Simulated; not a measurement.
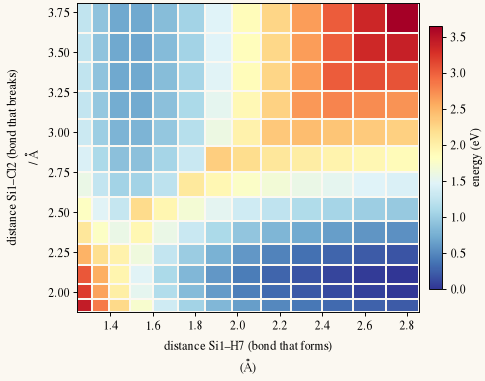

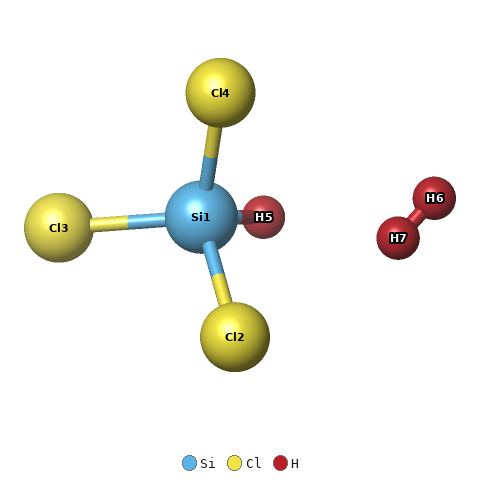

Energy landscape of the reacting system Cl₃H₃Si (fragments Cl₃HSi + H₂ where the first distance is long, Cl₂H₂Si + ClH where the second is long). First axis: distance Si1–H7 (bond that forms). Second axis: distance Si1–Cl2 (bond that breaks). Relaxed at each point: all other coordinates. The scan uses a 13 × 13 grid. Points are written as (first, second). Energies are in eV, from the lowest grid point. Energies and slopes of some neighbouring points disagree (a jump in structure or state, or too coarse a mesh). The reference is spin-restricted, so regions where a bond is pulled apart into radicals lie too high. All numbers below come from RKS PBE-D4/def2-SVP.

Drawn: one coloured cell a grid point. The second picture is the structure at the lowest point.

> Where are the lowest and the highest points?

The lowest grid point is at (2.778 Å, 2.109 Å). It lies in a valley that leaves the map towards separated partners. Some other grid points that lie below all their computed neighbours, which need not make them true minima: (1.543 Å, 3.531 Å) (0.69 eV higher). The highest grid point, (2.778 Å, 3.717 Å), lies 3.65 eV above the lowest.

The values on the grid:

```
second ↓, first →  1.278  1.345  1.438  1.543  1.658  1.780  1.909  2.043  2.182  2.325  2.472  2.623  2.778
            3.717   1.25   0.93   0.71   0.70   0.86   1.05   1.47   1.86   2.26   2.65   3.01   3.35   3.65
            3.531   1.24   0.92   0.70   0.69   0.85   1.05   1.46   1.85   2.25   2.64   3.01   3.34   3.40
            3.350   1.25   0.92   0.71   0.70   0.86   1.06   1.48   1.86   2.26   2.65   3.01   3.11   3.07
            3.173   1.27   0.94   0.73   0.73   0.89   1.10   1.52   1.90   2.29   2.67   2.78   2.74   2.71
            3.001   1.32   1.00   0.79   0.79   0.95   1.18   1.60   1.98   2.36   2.45   2.39   2.34   2.30
            2.835   1.42   1.10   0.89   0.89   1.06   1.31   2.31   2.20   2.11   2.03   1.96   1.91   1.87
            2.674   1.58   1.26   1.05   1.05   1.22   2.08   1.92   1.78   1.67   1.58   1.51   1.46   1.42
            2.520   1.80   1.48   1.28   2.22   1.93   1.69   1.51   1.35   1.23   1.13   1.06   1.01   0.97
            2.373   2.10   1.78   1.58   1.91   1.57   1.31   1.10   0.94   0.81   0.71   0.64   0.58   0.54
            2.235   2.51   2.19   1.98   1.63   1.26   0.99   0.77   0.59   0.46   0.35   0.28   0.22   0.18
            2.109   3.04   2.55   1.95   1.47   1.10   0.81   0.59   0.42   0.28   0.18   0.10   0.04   0.00
            1.998   3.19   2.61   2.01   1.52   1.14   0.85   0.62   0.44   0.30   0.20   0.12   0.07   0.03
            1.917   3.42   2.84   2.23   1.74   1.35   1.05   0.82   0.63   0.49   0.39   0.31   0.27   0.23
```

Time for the 169 points that were run: 27 min on 1 thread of Arm Neoverse V2 (shared host).
